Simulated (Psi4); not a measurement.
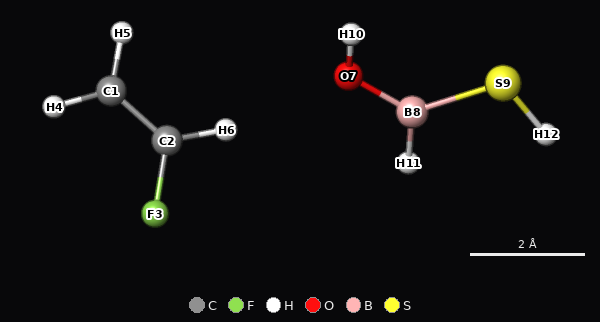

The input geometry (ball-and-stick view, seen at an oblique angle; atoms are numbered from 1 in the order of the input).

## Interaction calculation, with input and output: C2H6BFOS (part 1 of 2)

System: C2H6BFOS.
Method: SAPT0/6-31+G*, RHF (Psi4 1.11).

The geometry comes from this level: GFN2-xTB.

### Log
```
=> Loading Basis Set <=

    Name: 6-31+G*
    Role: ORBITAL
    Keyword: BASIS

   => Loading Basis Set <=

    Name: 6-31+G*
    Role: ORBITAL
    Keyword: BASIS

  //>>>>>>>>>>>>>>>>>>>>>>>>>>>>>>>>>>>//
  //              Dimer HF             //
  //<<<<<<<<<<<<<<<<<<<<<<<<<<<<<<<<<<<//

   => Loading Basis Set <=

    Name: 6-31+G*
    Role: ORBITAL
    Keyword: BASIS

         ---------------------------------------------------------
                                   SCF
                              RHF Reference
                        1 Threads,   1525 MiB Core
         ---------------------------------------------------------

  ==> Geometry <==

    Molecular point group: c1
    Full point group: C1

    Geometry (in Angstrom), charge = 0, multiplicity = 1:

       Center              X                  Y                   Z               Mass
    ------------   -----------------  -----------------  -----------------  -----------------
         C           -1.850050000000    -1.556360000000    -1.867020000000    12.000000000000
         C           -0.818300000000    -1.653570000000    -1.057500000000    12.000000000000
         F           -0.377030000000    -2.844810000000    -0.619250000000    18.998403162730
         H           -2.380190000000    -2.426610000000    -2.212140000000     1.007825032230
         H           -2.185900000000    -0.595340000000    -2.206640000000     1.007825032230
         H           -0.229750000000    -0.838430000000    -0.661550000000     1.007825032230
         O            0.233630000000     1.125610000000     0.578440000000    15.994914619570
         B            1.401710000000     1.375830000000     1.156800000000    11.009305360000
         S            1.553740000000     2.569170000000     2.508460000000    31.972071174400
         H           -0.543530000000     1.590120000000     0.895370000000     1.007825032230
         H            2.341620000000     0.802390000000     0.765550000000     1.007825032230
         H            2.854040000000     2.451990000000     2.719490000000     1.007825032230

  Running in c1 symmetry.

  Rotational constants: A =      0.23668  B =      0.01872  C =      0.01766 [cm^-1]
  Rotational constants: A =   7095.36122  B =    561.23720  C =    529.50513 [MHz]
  Nuclear repulsion =  235.529517761147332

  Charge       = 0
  Multiplicity = 1
  Electrons    = 56
  Nalpha       = 28
  Nbeta        = 28

  ==> Algorithm <==

  SCF Algorithm Type is DF.
  DIIS enabled.
  MOM disabled.
  Fractional occupation disabled.
  Guess Type is SAD.
  Energy threshold   = 1.00e-08
  Density threshold  = 1.00e-08
  Integral threshold = 1.00e-12

  ==> Primary Basis <==

  Basis Set: 6-31+G*
    Blend: 6-31+G*
    Number of shells: 62
    Number of basis functions: 130
    Number of Cartesian functions: 130
    Spherical Harmonics?: false
    Max angular momentum: 2

   => Loading Basis Set <=

    Name: (6-31+G* AUX)
    Role: JKFIT
    Keyword: DF_BASIS_SCF

  ==> Integral Setup <==

  DFHelper Memory: AOs need 0.100 GiB; user supplied 1.118 GiB.
  SCF_SUBTYPE=INCORE selected. In-core MEM_DF algorithm will be used.
  Using in-core AOs.

  ==> MemDFJK: Density-Fitted J/K Matrices <==

    J tasked:                   Yes
    K tasked:                   Yes
    wK tasked:                   No
    Memory [MiB]:              1144
    Algorithm:                 Core
    Schwarz Cutoff:           1E-12
    Mask sparsity (%):      10.1065
    Fitting Condition:        1E-10

   => Auxiliary Basis Set <=

  Basis Set: (6-31+G* AUX)
    Blend: HEAVY-AUG-CC-PVDZ-JKFIT
    Number of shells: 234
    Number of basis functions: 805
    Number of Cartesian functions: 805
    Spherical Harmonics?: false
    Max angular momentum: 3

  Minimum eigenvalue in the overlap matrix is 1.1357735568E-04.
  Reciprocal condition number of the overlap matrix is 1.3356863532E-05.
    Using symmetric orthogonalization.

  ==> Pre-Iterations <==

  SCF Guess: Superposition of Atomic Densities via on-the-fly atomic UHF (no occupation information).

   -------------------------
    Irrep   Nso     Nmo
   -------------------------
     A        130     130
   -------------------------
    Total     130     130
   -------------------------

  ==> Iterations <==

                           Total Energy        Delta E     RMS |[F,P]|

   @DF-RHF iter SAD:  -674.31716026471315   -6.74317e+02   0.00000e+00
   @DF-RHF iter   1:  -675.61303216028955   -1.29587e+00   4.27838e-03 ADIIS/DIIS
   @DF-RHF iter   2:  -675.73688542249010   -1.23853e-01   2.27258e-03 ADIIS/DIIS
   @DF-RHF iter   3:  -675.76940622497148   -3.25208e-02   4.04107e-04 ADIIS/DIIS
   @DF-RHF iter   4:  -675.77138073117783   -1.97451e-03   1.22698e-04 ADIIS/DIIS
   @DF-RHF iter   5:  -675.77162138680740   -2.40656e-04   3.42281e-05 DIIS
   @DF-RHF iter   6:  -675.77164710078080   -2.57140e-05   1.15347e-05 DIIS
   @DF-RHF iter   7:  -675.77165083639841   -3.73562e-06   4.74933e-06 DIIS
   @DF-RHF iter   8:  -675.77165131196966   -4.75571e-07   1.09149e-06 DIIS
   @DF-RHF iter   9:  -675.77165134896200   -3.69923e-08   2.87599e-07 DIIS
   @DF-RHF iter  10:  -675.77165135060432   -1.64232e-09   1.20836e-07 DIIS
   @DF-RHF iter  11:  -675.77165135083249   -2.28169e-10   3.49654e-08 DIIS
   @DF-RHF iter  12:  -675.77165135085511   -2.26237e-11   1.14527e-08 DIIS
   @DF-RHF iter  13:  -675.77165135085579   -6.82121e-13   2.56410e-09 DIIS
  Energy and wave function converged.

  ==> Post-Iterations <==

    Orbital Energies [Eh]
    ---------------------

    Doubly Occupied:

       1A    -91.948751     2A    -26.314485     3A    -20.616675
       4A    -11.322478     5A    -11.230987     6A     -8.963826
       7A     -7.661363     8A     -6.647083     9A     -6.645231
      10A     -6.643897    11A     -1.620571    12A     -1.409122
      13A     -1.047971    14A     -0.997014    15A     -0.830718
      16A     -0.806468    17A     -0.731147    18A     -0.681355
      19A     -0.679381    20A     -0.662887    21A     -0.606574
      22A     -0.583322    23A     -0.578573    24A     -0.556975
      25A     -0.541645    26A     -0.449659    27A     -0.398414
      28A     -0.377528

    Virtual:

      29A      0.046053    30A      0.066507    31A      0.073851
      32A      0.081852    33A      0.093580    34A      0.114205
      35A      0.117944    36A      0.121493    37A      0.128594
      38A      0.130032    39A      0.144703    40A      0.154090
      41A      0.171076    42A      0.178597    43A      0.192044
      44A      0.216098    45A      0.221117    46A      0.229087
      47A      0.236598    48A      0.258718    49A      0.292936
      50A      0.303156    51A      0.306773    52A      0.322688
      53A      0.353887    54A      0.370828    55A      0.386563
      56A      0.398567    57A      0.409900    58A      0.429797
      59A      0.450105    60A      0.478405    61A      0.500992
      62A      0.514436    63A      0.572703    64A      0.584758
      65A      0.667949    66A      0.689569    67A      0.694091
      68A      0.738590    69A      0.774648    70A      0.797692
      71A      0.816127    72A      0.841141    73A      0.896427
      74A      0.962665    75A      0.975924    76A      0.987150
      77A      0.988503    78A      1.019592    79A      1.021233
      80A      1.121210    81A      1.141044    82A      1.172852
      83A      1.202073    84A      1.211122    85A      1.252370
      86A      1.272949    87A      1.287681    88A      1.348510
      89A      1.403381    90A      1.418623    91A      1.447625
      92A      1.456189    93A      1.504284    94A      1.512330
      95A      1.614711    96A      1.644387    97A      1.675440
      98A      1.721311    99A      1.745682   100A      1.893969
     101A      1.902390   102A      1.921794   103A      1.998075
     104A      2.027415   105A      2.065075   106A      2.081582
     107A      2.103890   108A      2.146060   109A      2.195986
     110A      2.230353   111A      2.289839   112A      2.317677
     113A      2.396946   114A      2.555392   115A      2.569898
     116A      2.594919   117A      2.631327   118A      2.677086
     119A      2.884215   120A      2.916382   121A      3.104550
     122A      3.230251   123A      3.285005   124A      3.549703
     125A      3.870575   126A      4.337880   127A      4.424804
     128A      4.610144   129A      4.827100   130A      5.757038

    Final Occupation by Irrep:
              A
    DOCC [    28 ]
    NA   [    28 ]
    NB   [    28 ]

  @DF-RHF Final Energy:  -675.77165135085579

   => Energetics <=

    Nuclear Repulsion Energy =            235.5295177611473321
    One-Electron Energy =               -1399.4941414840591278
    Two-Electron Energy =                 488.1929723720559764
    Total Energy =                       -675.7716513508557910

Computation Completed

Properties will be evaluated at   0.000000,   0.000000,   0.000000 [a0]

Properties computed using the SCF density matrix

 Multipole Moments:

 ------------------------------------------------------------------------------------
     Multipole            Electronic (a.u.)      Nuclear  (a.u.)        Total (a.u.)
 ------------------------------------------------------------------------------------

 L = 1.  Multiply by 2.5417464519 to convert [e a0] to [Debye]
 Dipole X            :        -26.9294508           26.8158751           -0.1135756
 Dipole Y            :        -23.9316012           24.7780890            0.8464878
 Dipole Z            :        -50.4671925           50.5059354            0.0387429
 Magnitude           :                                                    0.8549515

 ------------------------------------------------------------------------------------

	total time  =          2 seconds =       0.03 minutes

  //>>>>>>>>>>>>>>>>>>>>>>>>>>>>>>>>>>>//
  //            Monomer A HF           //
  //<<<<<<<<<<<<<<<<<<<<<<<<<<<<<<<<<<<//

  ==> Geometry <==

    Molecular point group: c1
    Full point group: C1

    Geometry (in Angstrom), charge = 0, multiplicity = 1:

       Center              X                  Y                   Z               Mass
    ------------   -----------------  -----------------  -----------------  -----------------
         C           -1.850050000000    -1.556360000000    -1.867020000000    12.000000000000
         C           -0.818300000000    -1.653570000000    -1.057500000000    12.000000000000
         F           -0.377030000000    -2.844810000000    -0.619250000000    18.998403162730
         H           -2.380190000000    -2.426610000000    -2.212140000000     1.007825032230
         H           -2.185900000000    -0.595340000000    -2.206640000000     1.007825032230
         H           -0.229750000000    -0.838430000000    -0.661550000000     1.007825032230
      Gh(O)           0.233630000000     1.125610000000     0.578440000000    15.994914619570
      Gh(B)           1.401710000000     1.375830000000     1.156800000000    11.009305360000
      Gh(S)           1.553740000000     2.569170000000     2.508460000000    31.972071174400
      Gh(H)          -0.543530000000     1.590120000000     0.895370000000     1.007825032230
      Gh(H)           2.341620000000     0.802390000000     0.765550000000     1.007825032230
      Gh(H)           2.854040000000     2.451990000000     2.719490000000     1.007825032230

  Running in c1 symmetry.

  Rotational constants: A =      0.23668  B =      0.01872  C =      0.01766 [cm^-1]
  Rotational constants: A =   7095.36122  B =    561.23720  C =    529.50513 [MHz]
  Nuclear repulsion =   67.759744402674968

  Charge       = 0
  Multiplicity = 1
  Electrons    = 24
  Nalpha       = 12
  Nbeta        = 12

  ==> Iterations <==

                           Total Energy        Delta E     RMS |[F,P]|

   @DF-RHF iter SAD:  -176.13101659247189   -1.76131e+02   0.00000e+00
   @DF-RHF iter   1:  -176.82445707660625   -6.93440e-01   2.69881e-03 ADIIS/DIIS
   @DF-RHF iter   2:  -176.88079261886958   -5.63355e-02   1.16504e-03 ADIIS/DIIS
   @DF-RHF iter   3:  -176.89038104939786   -9.58843e-03   2.18532e-04 ADIIS/DIIS
   @DF-RHF iter   4:  -176.89103848836237   -6.57439e-04   8.19786e-05 DIIS
   @DF-RHF iter   5:  -176.89110765222614   -6.91639e-05   1.96119e-05 DIIS
   @DF-RHF iter   6:  -176.89111532007632   -7.66785e-06   7.22803e-06 DIIS
   @DF-RHF iter   7:  -176.89111641805690   -1.09798e-06   3.54458e-06 DIIS
   @DF-RHF iter   8:  -176.89111660998216   -1.91925e-07   7.20556e-07 DIIS
   @DF-RHF iter   9:  -176.89111662366133   -1.36792e-08   1.52671e-07 DIIS
   @DF-RHF iter  10:  -176.89111662413200   -4.70664e-10   3.55836e-08 DIIS
   @DF-RHF iter  11:  -176.89111662416164   -2.96438e-11   7.31756e-09 DIIS
  Energy and wave function converged.

  ==> Post-Iterations <==

    Final Occupation by Irrep:
              A
    DOCC [    12 ]
    NA   [    12 ]
    NB   [    12 ]

  @DF-RHF Final Energy:  -176.89111662416164

   => Energetics <=

    Nuclear Repulsion Energy =             67.7597444026749685
    One-Electron Energy =                -377.1371700261349247
    Two-Electron Energy =                 132.4863089992983021
    Total Energy =                       -176.8911166241616399

Computation Completed

Properties will be evaluated at   0.000000,   0.000000,   0.000000 [a0]

Properties computed using the SCF density matrix

 Multipole Moments:

 ------------------------------------------------------------------------------------
     Multipole            Electronic (a.u.)      Nuclear  (a.u.)        Total (a.u.)
 ------------------------------------------------------------------------------------

 L = 1.  Multiply by 2.5417464519 to convert [e a0] to [Debye]
 Dipole X            :         45.5246252          -45.7298794           -0.2052542
 Dipole Y            :         92.6973612          -92.0735984            0.6237628
 Dipole Z            :         53.0854686          -53.2915995           -0.2061309
 Magnitude           :                                                    0.6882581
```

Timing: the Psi4 run behind this (12 atoms in its input) took 7.5 s of wall time on one thread of AMD EPYC 9B45 (Zen 5). The host was shared, so the time is rough.
